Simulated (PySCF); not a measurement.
# C5H8NO2−: a tour of settings, part 2 of 2

PySCF 2.14.0. Atoms count from 0.

**4. Nuclear shieldings: BP86/pcSseg-1**

Job settings and geometry (Å):

```
{"job": {"kind": "nmr", "xc": "BP86", "basis": "pcSseg-1", "pop": true}, "charge": -1, "multiplicity": 1}
C      1.562741    -0.039715    -2.347085
C      1.375497     0.239213    -1.029941
O      1.964679     1.150550    -0.352412
C      0.325464    -0.645943    -0.383854
O      0.129040    -1.810189    -0.739007
N     -0.455285    -0.126375     0.617191
C     -1.507772    -0.927480     1.188471
C     -0.364743     1.220345     1.109756
H      2.256582     0.529840    -2.946061
H      1.030485    -0.842560    -2.827149
H     -2.487164    -0.464104     1.014991
H     -1.475942    -1.904652     0.707506
H     -1.365200    -1.043897     2.269743
H     -0.326987     1.216444     2.205320
H      0.564628     1.643382     0.706597
H     -1.233621     1.814085     0.794524
```

Method: GIAO BP86/pcSseg-1 NMR shielding, non-relativistic, gas phase.

What it wrote:

```text
coarse grid: 13624 points
cycle   1  E = -400.0832782032  dE =  1.139e+00  |g| = 1.323e+00  |ddm| = 3.627e+00
cycle   2  E = -395.7638496470  dE =  4.319e+00  |g| = 3.813e+00  |ddm| = 1.398e+01
cycle   3  E = -400.2005805100  dE = -4.437e+00  |g| = 9.679e-01  |ddm| = 1.384e+01
cycle   4  E = -400.4139809453  dE = -2.134e-01  |g| = 3.401e-01  |ddm| = 1.200e+00
cycle   5  E = -400.4133240153  dE =  6.569e-04  |g| = 3.382e-01  |ddm| = 6.484e-01
cycle   6  E = -400.4424817148  dE = -2.916e-02  |g| = 8.971e-02  |ddm| = 4.235e-01
cycle   7  E = -400.4438291550  dE = -1.347e-03  |g| = 4.253e-02  |ddm| = 1.037e-01
cycle   8  E = -400.4442131009  dE = -3.839e-04  |g| = 9.496e-03  |ddm| = 4.319e-02
cycle   9  E = -400.4442292338  dE = -1.613e-05  |g| = 3.738e-03  |ddm| = 1.315e-02
cycle  10  E = -400.4442323058  dE = -3.072e-06  |g| = 5.267e-04  |ddm| = 4.076e-03
final grid: 132424 points
cycle  11  E = -400.5384934727  dE = -4.732e-05  |g| = 1.002e-02  |ddm| = 3.398e-02
cycle  12  E = -400.5383546058  dE =  1.389e-04  |g| = 2.764e-02  |ddm| = 3.436e-02
cycle  13  E = -400.5385075706  dE = -1.530e-04  |g| = 4.192e-03  |ddm| = 3.070e-02
cycle  14  E = -400.5385121292  dE = -4.559e-06  |g| = 1.212e-03  |ddm| = 5.271e-03
cycle  15  E = -400.5385123632  dE = -2.340e-07  |g| = 6.392e-04  |ddm| = 1.374e-03
cycle  16  E = -400.5385124578  dE = -9.458e-08  |g| = 1.472e-04  |ddm| = 7.815e-04
cycle  17  E = -400.5385124619  dE = -4.116e-09  |g| = 4.314e-05  |ddm| = 1.779e-04
cycle  18  E = -400.5385124625  dE = -5.241e-10  |g| = 8.702e-06  |ddm| = 5.633e-05
converged SCF energy = -400.5385124625

GIAO shielding tensors (ppm)
atom      isotropic    diamagn.    paramagn.     s11        s22        s33       span
  0 C      111.444     255.497    -144.053     34.640    143.312    156.381    121.741
  1 C       12.095     245.172    -233.077    -86.418     40.429     82.275    168.693
  2 O       34.485     404.708    -370.223   -158.559    -42.144    304.160    462.720
  3 C       12.608     250.373    -237.766    -68.036     11.155     94.705    162.741
  4 O      -34.910     404.530    -439.440   -270.165   -150.556    315.991    586.156
  5 N      145.626     330.467    -184.840     56.696    163.378    216.805    160.109
  6 C      143.978     246.725    -102.747    116.715    136.379    178.839     62.124
  7 C      144.622     247.822    -103.200    120.030    132.537    181.299     61.270
  8 H       28.909      31.217      -2.308     26.065     28.151     32.511      6.445
  9 H       27.768      33.377      -5.609     24.165     26.579     32.561      8.396
 10 H       30.049      30.566      -0.517     25.737     28.603     35.807     10.070
 11 H       26.253      31.319      -5.065     20.634     27.785     30.341      9.706
 12 H       30.066      30.252      -0.187     25.625     28.773     35.799     10.174
 13 H       29.707      31.043      -1.336     26.103     27.377     35.642      9.539
 14 H       21.549      28.977      -7.429     11.790     20.517     32.339     20.550
 15 H       29.563      31.265      -1.702     25.797     27.747     35.145      9.348
```

Wall time 47 s (1 thread of AMD EPYC 7R43, shared host); peak memory 0.68 GiB.

In short: δ C1 170.2, C3 169.7, C0 70.9, C6 38.3, H13 4.77, H9 3.94 ppm (means over like atoms).

**5. Nuclear shieldings: HSE06/pcseg-1**

Same as in step 4 but for these lines:

```diff
@@ -1,2 +1,2 @@
-{"job": {"kind": "nmr", "xc": "BP86", "basis": "pcSseg-1", "pop": true}, "charge": -1, "multiplicity": 1}
+{"job": {"kind": "nmr", "xc": "HSE06", "basis": "pcseg-1", "pop": true, "grid": 4, "scf": {"aux": "def2-universal-jkfit"}}, "charge": -1, "multiplicity": 1}
 C      1.562741    -0.039715    -2.347085
```

With the program's defaults for keys left out, this is: GIAO HSE06/pcseg-1 NMR shielding, non-relativistic, gas phase.

What it wrote:

```text
final grid: 353104 points
cycle   1  E = -399.8050126900  dE =  1.227e+00  |g| = 1.105e+00  |ddm| = 4.057e+00
cycle   2  E = -397.1248843851  dE =  2.680e+00  |g| = 3.048e+00  |ddm| = 1.276e+01
cycle   3  E = -399.9440848605  dE = -2.819e+00  |g| = 7.016e-01  |ddm| = 1.263e+01
cycle   4  E = -400.0556131838  dE = -1.115e-01  |g| = 2.027e-01  |ddm| = 9.453e-01
cycle   5  E = -400.0612375899  dE = -5.624e-03  |g| = 1.450e-01  |ddm| = 3.931e-01
cycle   6  E = -400.0662868035  dE = -5.049e-03  |g| = 3.121e-02  |ddm| = 1.841e-01
cycle   7  E = -400.0664687735  dE = -1.820e-04  |g| = 1.394e-02  |ddm| = 3.881e-02
cycle   8  E = -400.0665099577  dE = -4.118e-05  |g| = 2.150e-03  |ddm| = 1.323e-02
cycle   9  E = -400.0665105742  dE = -6.164e-07  |g| = 1.232e-03  |ddm| = 3.560e-03
cycle  10  E = -400.0665110310  dE = -4.568e-07  |g| = 2.127e-04  |ddm| = 1.531e-03
cycle  11  E = -400.0665110411  dE = -1.014e-08  |g| = 5.793e-05  |ddm| = 2.649e-04
cycle  12  E = -400.0665110418  dE = -7.233e-10  |g| = 2.229e-05  |ddm| = 9.481e-05
converged SCF energy = -400.0665110418

GIAO shielding tensors (ppm)
atom      isotropic    diamagn.    paramagn.     s11        s22        s33       span
  0 C      122.206     256.273    -134.067     44.652    157.540    164.425    119.773
  1 C       23.220     244.641    -221.421    -79.652     50.369     98.943    178.594
  2 O       69.518     404.011    -334.493   -112.113     -6.891    327.559    439.672
  3 C       20.090     250.280    -230.190    -60.822     13.058    108.033    168.855
  4 O      -11.627     403.576    -415.203   -246.516   -127.655    339.289    585.805
  5 N      164.187     332.713    -168.526     76.428    187.098    229.036    152.608
  6 C      159.016     245.704     -86.688    134.336    150.838    191.876     57.540
  7 C      158.148     246.771     -88.624    136.790    145.231    192.422     55.632
  8 H       28.902      31.164      -2.262     26.158     27.650     32.898      6.741
  9 H       27.943      33.287      -5.345     24.346     26.664     32.818      8.472
 10 H       30.148      30.437      -0.290     25.763     28.422     36.259     10.496
 11 H       26.638      30.974      -4.336     21.082     27.999     30.833      9.751
 12 H       30.140      30.197      -0.057     25.605     28.560     36.254     10.649
 13 H       29.930      31.032      -1.102     26.151     27.627     36.011      9.861
 14 H       21.998      28.434      -6.436     12.246     20.998     32.751     20.504
 15 H       29.819      31.164      -1.345     25.915     27.845     35.697      9.783
```

It took 74 s on 1 thread of AMD EPYC 7R43, shared host; peak memory 0.89 GiB.

Key values: δ C3 176.3, C1 173.2, C0 74.2, C7 38.2, H13 4.62, H9 3.93 ppm (means over like atoms).

**6. Ultraviolet spectrum: PBE0/STO-3G**

Job settings and geometry (Å):

```
{"job": {"kind": "uv", "xc": "PBE0", "basis": "STO-3G", "nstates": 25, "ntriplets": 5, "tda": false, "scf": {"conv": 0.01, "max_cycle": 96}}, "charge": -1, "multiplicity": 1}
C      0.826690    -0.021009    -1.241608
C      0.727638     0.126544    -0.544839
O      1.039315     0.608641    -0.186426
C      0.172170    -0.341704    -0.203059
O      0.068262    -0.957590    -0.390935
N     -0.240846    -0.066852     0.326494
C     -0.797611    -0.490637     0.628701
C     -0.192949     0.645563     0.587061
H      1.193732     0.280285    -1.558466
H      0.545127    -0.445714    -1.495562
H     -1.315710    -0.245511     0.536930
H     -0.780773    -1.007561     0.374271
H     -0.722191    -0.552222     1.200694
H     -0.172976     0.643499     1.166614
H      0.298688     0.869349     0.373790
H     -0.652586     0.959651     0.420303
```

Level: TDDFT PBE0/STO-3G, vertical, gas phase, core orbitals frozen in the response.

What it wrote:

```text
final grid: 132424 points
cycle   1  E = -373.4864165426  dE =  3.782e+01  |g| = 9.296e-01  |ddm| = 1.416e+01
cycle   2  E = -373.6353614817  dE = -1.489e-01  |g| = 3.034e-01  |ddm| = 4.348e+00
cycle   3  E = -373.6528527671  dE = -1.749e-02  |g| = 4.893e-02  |ddm| = 1.141e+00
cycle   4  E = -373.6533429127  dE = -4.901e-04  |g| = 8.810e-03  |ddm| = 1.792e-01
converged SCF energy = -373.6533429127

Static polarisability (au): isotropic 8.384, principal 6.488 7.669 10.995

Singlet excitations
state   eV       nm        f      main configurations
  1   5.4634    226.9   0.00185   H->L 1.00
  2  12.5906     98.5   0.02335   H-1->L 0.77, H-2->L 0.20
  3  14.2914     86.8   0.02878   H-2->L 0.79, H-1->L 0.19
  4  17.0543     72.7   0.06366   H-3->L 0.48, H-4->L 0.41
  5  17.5151     70.8   0.02471   H-4->L 0.46, H->L+1 0.30, H-3->L 0.17
  6  17.8162     69.6   0.03437   H->L+1 0.62, H-3->L 0.17, H-5->L 0.12
  7  18.7077     66.3   0.15229   H-5->L 0.77, H-3->L 0.13
  8  19.3648     64.0   0.05512   H->L+2 0.94
  9  20.4871     60.5   0.07022   H-6->L 0.98
 10  25.2994     49.0   0.15671   H-1->L+1 0.78, H-2->L+1 0.11
 11  25.5129     48.6   0.04175   H-7->L 0.90
 12  26.0804     47.5   0.00152   H-1->L+2 0.54, H-8->L 0.43
 13  26.1213     47.5   0.02538   H-8->L 0.53, H-1->L+2 0.45
 14  26.7787     46.3   0.19155   H-2->L+1 0.86, H-1->L+1 0.09
 15  27.1533     45.7   0.01388   H->L+3 0.97
 16  27.6195     44.9   0.06786   H-9->L 0.82, H-10->L 0.11
 17  27.6545     44.8   0.05902   H-2->L+2 0.91
 18  28.3292     43.8   0.06744   H-10->L 0.59, H->L+4 0.30
 19  28.6168     43.3   0.20077   H->L+4 0.57, H-10->L 0.17
 20  29.2063     42.5   0.03507   H->L+5 0.89
 21  29.4512     42.1   0.07460   H-3->L+1 0.68, H-4->L+1 0.20
 22  29.7788     41.6   0.07683   H-4->L+1 0.41, H-11->L 0.31, H-3->L+1 0.14
 23  30.1070     41.2   0.15378   H-3->L+2 0.87
 24  30.3973     40.8   0.12961   H-11->L 0.47, H-12->L 0.17, H-4->L+1 0.15
 25  30.4427     40.7   0.05350   H-4->L+2 0.89

Triplet excitations (Tamm-Dancoff, eV): 4.5887 11.2557 12.9098 15.5764 15.8408
```

It took 8.5 s on 1 thread of AMD EPYC 7R43, shared host; peak memory 0.46 GiB.

It converged, yet the result is unsound: all coordinates were scaled by 0.529, as when Å and bohr are mixed up; the SCF threshold of 0.01 Eh is far too loose; the basis STO-3G is minimal. Its HOMO lies at 10.74 eV, against -0.43 eV in step 3 (PBE0/def2-SVPD); above zero, the added electrons are held by the basis alone.

**7. Run by run: NMR shifts**

Shifts (ppm) of some atoms, chosen among heavy atoms and hydrogens apart, means over like atoms, with basis size and wall time:

```
          run     C3     C1   H13    H8     O4     O2     N5  functions  time
PBE0/pcSseg-1  175.5  173.6  4.62  2.92  374.0  284.7  113.1        176  29 s
BP86/pcSseg-1  169.7  170.2  4.77  2.80  369.1  299.7  119.7        176  47 s
HSE06/pcseg-1  176.3  173.2  4.62  2.97  350.9  269.8  106.4        152  74 s
```

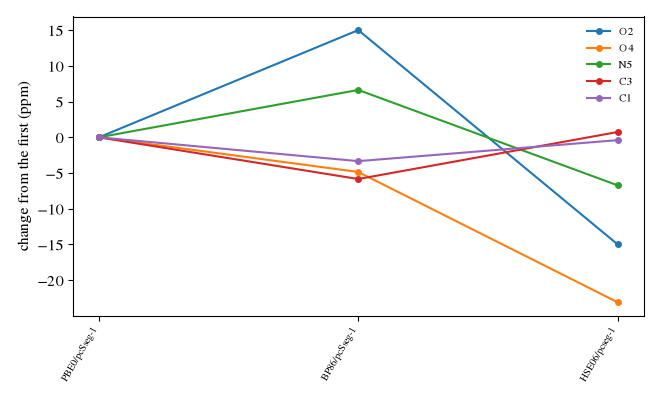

How five of the tabulated atoms move from run to run.

**8. Results**

This closing draws on all 2 parts.

```
                                                              quantity                                            value
                                13C shifts against TMS (PBE0/pcSseg-1)               175.5, 173.6, 73.1, 36.8, 36.7 ppm
1H shifts against TMS (PBE0/pcSseg-1, means over atoms taken as alike)                       4.62, 3.88, 2.92, 2.87 ppm
                                17O shifts against H2O (PBE0/pcSseg-1)                                 374.0, 284.7 ppm
                                15N shifts against NH3 (PBE0/pcSseg-1)                                        113.1 ppm
                                       lowest singlet (PBE0/def2-SVPD)                      3.54 eV (350 nm), f = 0.001
                              brightest single state of those computed                      state 2, 3.92 eV, f = 0.067
                                                        lowest triplet                                          2.70 eV
                                              range of the shift of O2                               269.8 to 299.7 ppm
                                         property runs in this session  5, of which 0 failed and 1 gave unsound results
```

What this shows: Single values in the summary come from the first sound run of each kind (PBE0/pcSseg-1; PBE0/def2-SVPD), which need not be the best level. At PBE0/pcSseg-1: The widest tensor belongs to O4: span 610 ppm, with a paramagnetic part of -442 ppm. The first singlet state (HOMO→LUMO 0.98) lies at 3.54 eV and is weak; of the 6 states computed, the strongest absorption comes from state 2 at 3.92 eV. The lowest triplet lies 0.84 eV below the lowest singlet (triplets in Tamm-Dancoff, singlets in full TDDFT). The lowest singlet lies above −ε(HOMO); no detachment energy was computed, so the anion's states may not be bound. Across the 3 runs the shift of O2 moves most, between 269.8 (HSE06/pcseg-1) and 299.7 ppm (BP86/pcSseg-1). At BP86/pcSseg-1 the HOMO lies above zero (+0.87 eV), as often for anions in the gas phase: self-interaction error lifts it, or the electron is held by the finite basis alone; counter-ions and solvent are missing.
